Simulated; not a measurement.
# Al(111) + 1 layer Pd(111) / 5.0 Å vacuum / Al(111): current against voltage, part 2 of 2

Wanted: I(V), the biased transmission and the potential profile of Al(111) + 1 layer Pd(111) / 5.0 Å vacuum / Al(111).

unnamed code; plane-wave DFT, PBE, PAW files; density and current solved under bias between two reservoirs (Landauer), atoms on ideal sites; PAW set soft_1 (the session's first sound run).

So far. Step 2 (Under bias): The biased cycles converged, and the potential of a lead differs from one period to the next by at most 20 meV, within some hundredths of an eV as wanted.

## 4. The same junction, with changed settings: output.current_voltage.bias = [0.1, 0.8, 2.0]

A repeat with a changed input, to see how far the result depends on it.

This step: plane-wave DFT, PBE, PAW files; density and current solved under bias between two reservoirs (Landauer), atoms on ideal sites; changed: output.current_voltage.bias = [0.1, 0.8, 2.0]; PAW set soft_1.

Contents of input.yaml:

```yaml
crystal:
  lattice:
    - [2.862347037, 0.0, 0.0]
    - [-1.4311735185, 2.4788652485, 0.0]
    - [0.0, 0.0, 67.9473313164]
  atoms:
    - { symbol: Al, position: [0.0, 0.0, 0.1030209703] }
    - { symbol: Al, position: [0.3333333333, 0.6666666667, 0.1374166783] }
    - { symbol: Al, position: [0.6666666667, 0.3333333333, 0.1718123863] }
    - { symbol: Al, position: [0.0, 0.0, 0.2062080944] }
    - { symbol: Al, position: [0.3333333333, 0.6666666667, 0.2406038024] }
    - { symbol: Al, position: [0.6666666667, 0.3333333333, 0.2749995104] }
    - { symbol: Al, position: [0.0, 0.0, 0.3093952184] }
    - { symbol: Al, position: [0.3333333333, 0.6666666667, 0.3437909265] }
    - { symbol: Al, position: [0.6666666667, 0.3333333333, 0.3781866345] }
    - { symbol: Al, position: [0.0, 0.0, 0.4125823425] }
    - { symbol: Al, position: [0.3333333333, 0.6666666667, 0.4469780505] }
    - { symbol: Pd, position: [0.6666666667, 0.3333333333, 0.4794355421] }
    - { symbol: Al, position: [0.3333333333, 0.6666666667, 0.5530219495] }
    - { symbol: Al, position: [0.6666666667, 0.3333333333, 0.5874176575] }
    - { symbol: Al, position: [0.0, 0.0, 0.6218133655] }
    - { symbol: Al, position: [0.3333333333, 0.6666666667, 0.6562090735] }
    - { symbol: Al, position: [0.6666666667, 0.3333333333, 0.6906047816] }
    - { symbol: Al, position: [0.0, 0.0, 0.7250004896] }
    - { symbol: Al, position: [0.3333333333, 0.6666666667, 0.7593961976] }
    - { symbol: Al, position: [0.6666666667, 0.3333333333, 0.7937919056] }
    - { symbol: Al, position: [0.0, 0.0, 0.8281876137] }
    - { symbol: Al, position: [0.3333333333, 0.6666666667, 0.8625833217] }
    - { symbol: Al, position: [0.6666666667, 0.3333333333, 0.8969790297] }
kpoints:
  mp_grid: { grid: [8, 8, 1] }
hamiltonian:
  xc: pbe
  pseudopotentials: { kind: paw, paw: { folder: soft_1 } }
scf:
  occupations: { method: fermi_dirac, width: 0.1 }
  max_iter: 80
output:
  current_voltage:
    leads: [[4, 5], [16, 17]]
    bias: [0.1, 0.8, 2.0]
    kmesh: [18, 18]
    de: 0.036
    electrode_ends: [11, 12]
  write_potential: true
  write_density: true
  volumetric_format: npy
```

Launch:

```sh
$ dft run input.yaml --threads 4 --pin off --max-ram 15360MiB --backend cpu --events-out ev --progress --plain --runs-dir out
```

Numbers of over 12 decimals in the logs are rounded to 6 here.

What it wrote:

```text
[...]
Crystal: 23 atoms, lattice volume = 482.112 Å³
Basis set: ecut = 420 eV, 9467 PW (Γ)
Bands: 65, of which v1, the nominal top of the filled ones, is band 42 counted from 1 (41 counted from 0)
Symmetry: 6 space group operations
[...]
k-points: 10 of 64 (time reversal used)
[...]
SCF iter   1: F=—  HF=-18811.784951 eV  |F-HF|=—  |Δ(HF+E_count)|=         —  Δρ=1.59e-1  dr2=3.18e3  ethr=3.10e-3  ⟨swp⟩=12.2  Hψ=4150  notcnv=0  defer=12
[...]
SCF iter  14: F=-18797.176296 eV  HF=-18797.176296 eV  |F-HF|=3.12e-8  |Δ(HF+E_count)|=   1.27e-8  Δρ=6.76e-7  dr2=3.19e-8  ethr=1.19e-10  ⟨swp⟩=65.8  Hψ=5212  notcnv=0
SCF 1 converged in 14 iterations: F = -18797.176296 eV  dr2 = 3.19e-8
[...]
bias +0 V, iteration  1: dr2 2.44e-1 eV, mean Fermi level 5.6841 eV
bias +0 V, iteration  2: dr2 2.87e-3 eV, mean Fermi level 5.6827 eV
bias +0 V, iteration  3: dr2 4.85e-5 eV, mean Fermi level 5.6824 eV
bias +0 V, iteration  4: dr2 7.56e-6 eV, mean Fermi level 5.6824 eV
bias +0 V, iteration  5: dr2 9.38e-7 eV, mean Fermi level 5.6823 eV
bias +0 V, iteration  6: dr2 1.16e-7 eV, mean Fermi level 5.6823 eV
bias +0 V, iteration  7: dr2 7.91e-9 eV, mean Fermi level 5.6823 eV
bias +0.1 V, iteration  1: dr2 5.62e0 eV, mean Fermi level 5.6773 eV
bias +0.1 V, iteration  2: dr2 6.36e-1 eV, mean Fermi level 5.6795 eV
bias +0.1 V, iteration  3: dr2 3.21e-2 eV, mean Fermi level 5.6807 eV
bias +0.1 V, iteration  4: dr2 4.02e-4 eV, mean Fermi level 5.6811 eV
bias +0.1 V, iteration  5: dr2 2.38e-6 eV, mean Fermi level 5.6812 eV
bias +0.1 V, iteration  6: dr2 9.71e-7 eV, mean Fermi level 5.6812 eV
bias +0.1 V, iteration  7: dr2 2.02e-7 eV, mean Fermi level 5.6811 eV
bias +0.1 V, iteration  8: dr2 2.88e-7 eV, mean Fermi level 5.6811 eV
bias +0.1 V, iteration  9: dr2 2.17e-9 eV, mean Fermi level 5.6811 eV
bias +0.8 V, iteration  1: dr2 2.05e2 eV, mean Fermi level 5.6664 eV
bias +0.8 V, iteration  2: dr2 6.78e0 eV, mean Fermi level 5.6647 eV
bias +0.8 V, iteration  3: dr2 7.52e-2 eV, mean Fermi level 5.6680 eV
bias +0.8 V, iteration  4: dr2 3.65e-3 eV, mean Fermi level 5.6718 eV
bias +0.8 V, iteration  5: dr2 5.53e-4 eV, mean Fermi level 5.6722 eV
bias +0.8 V, iteration  6: dr2 1.03e-5 eV, mean Fermi level 5.6724 eV
bias +0.8 V, iteration  7: dr2 3.83e-6 eV, mean Fermi level 5.6725 eV
bias +0.8 V, iteration  8: dr2 1.14e-6 eV, mean Fermi level 5.6725 eV
bias +0.8 V, iteration  9: dr2 7.19e-8 eV, mean Fermi level 5.6725 eV
bias +2 V, iteration  1: dr2 9.26e1 eV, mean Fermi level 5.6576 eV
bias +2 V, iteration  2: dr2 1.12e1 eV, mean Fermi level 5.6476 eV
bias +2 V, iteration  3: dr2 8.83e-1 eV, mean Fermi level 5.6541 eV
bias +2 V, iteration  4: dr2 1.65e-2 eV, mean Fermi level 5.6558 eV
bias +2 V, iteration  5: dr2 8.43e-4 eV, mean Fermi level 5.6567 eV
bias +2 V, iteration  6: dr2 8.40e-5 eV, mean Fermi level 5.6575 eV
bias +2 V, iteration  7: dr2 1.05e-5 eV, mean Fermi level 5.6574 eV
bias +2 V, iteration  8: dr2 1.66e-6 eV, mean Fermi level 5.6574 eV
bias +2 V, iteration  9: dr2 1.22e-7 eV, mean Fermi level 5.6574 eV
bias +2 V, iteration 10: dr2 1.22e-8 eV, mean Fermi level 5.6574 eV
transmission: 126 of 1184 steps passed
transmission: 238 of 1184 steps passed
[...]
transmission: 1184 of 1184 steps passed
[...]
SCF converged after 14 iterations
Free energy (F): -18797.176296 eV
[...]
Internal energy: -18796.833618 eV  (E = F + TS)
E sigma→0 (E₀):  -18797.004957 eV
Entropy (-TS):   -0.342678 eV (-14.899 meV/atom)
Fermi energy:    5.677861 eV
[...]
--- Band table (eV; the first three rows and the last of 10) ---
  k-point 0: bands = [... 38 lower, 5.3411, 5.6691, 6.5991, 6.8324, 7.8565, 8.0747, 9.0069, 9.1192, ... 19 higher]
  k-point 1: bands = [... 38 lower, 5.7034, 6.1271, 6.9546, 7.2289, 8.1919, 8.4326, 9.3303, 9.4707, ... 19 higher]
  k-point 2: bands = [... 38 lower, 6.6085, 7.0005, 7.4604, 7.6004, 7.8924, 7.9911, 8.1760, 8.2079, ... 19 higher]
  k-point 9: bands = [... 38 lower, 4.4763, 4.5936, 4.6057, 4.6439, 4.7722, 4.8458, 4.8624, 5.0587, ... 19 higher]
--- Current–voltage curve ---
[...]
electrodes : end at 32.58 and 37.58 Å
  density    : 105 bands, filled at a thermal energy of 1.000e-1 eV; current at 300 K
[...]
+2     9.5220e-6           9.7309e-6            9.5312e-6       2.4667e-9     +1.941           3.06e-2           17.6   10
  At 0 V the conductance is 5.3890e-6 S, 7.5951e13 S/m².
```

It took 4.1 min on 4 threads of Arm Neoverse V1, shared host; peak memory 1.5 GiB.

Numbers from this step:

| Quantity | Value |
| --- | --- |
| current at 0.1 V | 5.36e-7 A |
| voltage drop at 0.1 V | 0.09650 V |
| current at 0.8 V | 3.91e-6 A |
| voltage drop at 0.8 V | 0.7767 V |
| current at 2 V | 9.52e-6 A |
| voltage drop at 2 V | 1.941 V |
| I/V at the lowest positive bias, per cell | 0.06919 G₀ |

Cell area 7.095 Å². Current through one cell, I against bias:

```tsv
bias (V)	current through one cell, I (μA)
0.000	0
0.100	0.536
0.800	3.91
2.000	9.52
```

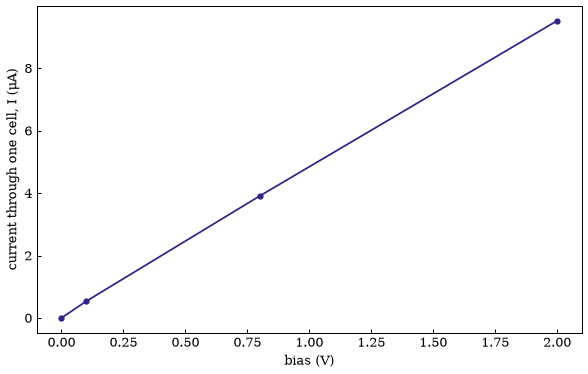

Current through one cell, I against bias.

Curves for up to five of the biases; the window between the two Fermi levels is ±V/2. Transmission per spin, zone mean against energy, zero at the mean Fermi level; read off at these points:

```tsv
energy (eV)	0 V	0.1 V	0.8 V	2 V
-1.0	-	-	-	0.0348
-0.5	-	-	0.0346	0.0394
0.0	0.0689	0.0683	0.0615	0.0500
0.5	-	-	0.0915	0.0827
1.0	-	-	-	0.119
```

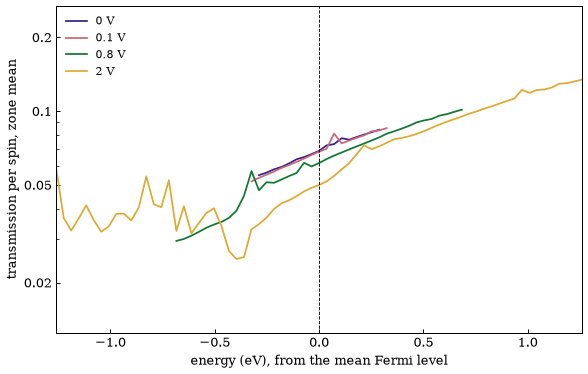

Transmission per spin, zone mean, plotted against energy.

The open channels of the leads at 0 V, zone mean by energy, zero at the Fermi level:

```tsv
energy (eV)	channels left	channels right
-0.288	1.24	1.24
-0.252	1.28	1.28
-0.216	1.28	1.28
-0.180	1.32	1.32
-0.144	1.35	1.35
-0.108	1.32	1.32
-0.072	1.32	1.32
-0.036	1.30	1.30
0.000	1.34	1.34
0.036	1.37	1.37
0.072	1.37	1.37
0.108	1.37	1.37
0.144	1.37	1.37
0.180	1.30	1.30
0.216	1.37	1.37
0.252	1.37	1.37
0.288	1.43	1.43
```

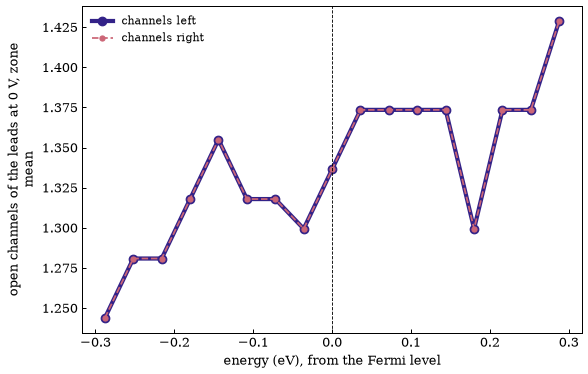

Open channels of the leads at 0 V, zone mean against energy.

Hartree potential energy less that at 0 V, planar mean against z:

```tsv
z (Å)	0.1 V (eV)	0.8 V (eV)	2 V (eV)
5	0.0447	0.352	0.894
10	0.0492	0.390	0.978
15	0.0485	0.385	0.965
20	0.0475	0.381	0.951
25	0.0474	0.380	0.950
30	0.0480	0.383	0.964
35	4.0e-5	0.00804	0.0137
40	-0.0495	-0.398	-0.993
45	-0.0491	-0.397	-0.992
50	-0.0493	-0.396	-0.993
55	-0.0515	-0.409	-1.02
60	-0.0512	-0.406	-1.02
65	-0.0337	-0.261	-0.618
```

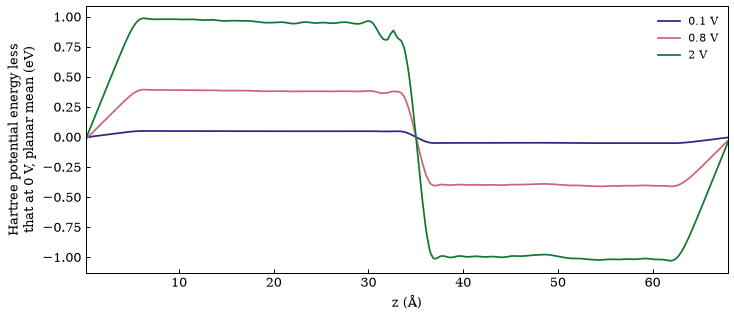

Hartree potential energy less that at 0 V, planar mean, plotted against z.

The currents are 5.36e-7 A at 0.1 V, 3.91e-6 A at 0.8 V and 9.52e-6 A at 2 V.

## 5. Results

| Property | Result |
| --- | --- |
| conductance at 0 V | 7.6e13 S/m² |
| current density at -1 V | -8.21e13 A/m² |
| current density at -0.5 V | -3.99e13 A/m² |
| current density at 0.5 V | 3.57e13 A/m² |
| current density at 1 V | 6.65e13 A/m² |
| voltage drop at 1 V | 0.971 V |

**Reading.** The junction passes 6.7e13 A/m² at 1 V and has a conductance of 7.6e13 S/m² at 0 V. With 0.070 G0 per surface cell the junction lies between tunnelling and contact. 97.1 % of the bias falls between the cuts in the two leads at 1 V, the rest at the reservoirs. From 0.5 to 1 V in size, I/V changes by a factor of 0.93 on the positive branch (near linear) and 1.0 on the negative one (near linear). At ±1 V the current is 1.2 times larger when the upper lead has the higher Fermi level, and the half mesh gives the same sense (1.2). On every other k-point the current differs by up to 1.7 % (at 0.5 V), a sign, though no proof, that the mesh serves. Pd(111) is stretched by 4.1 % in plane to fit Al(111).

[Logs are printed without paths, hosts, clocks, repeated set-up lines and the standing remarks that a program may print on its own settings, such as how far it seeks lower states.]

[Hosts, paths, dates, database ids (printed as entryN), source tags and the programs' standing remarks are cut or masked in the printed files.]
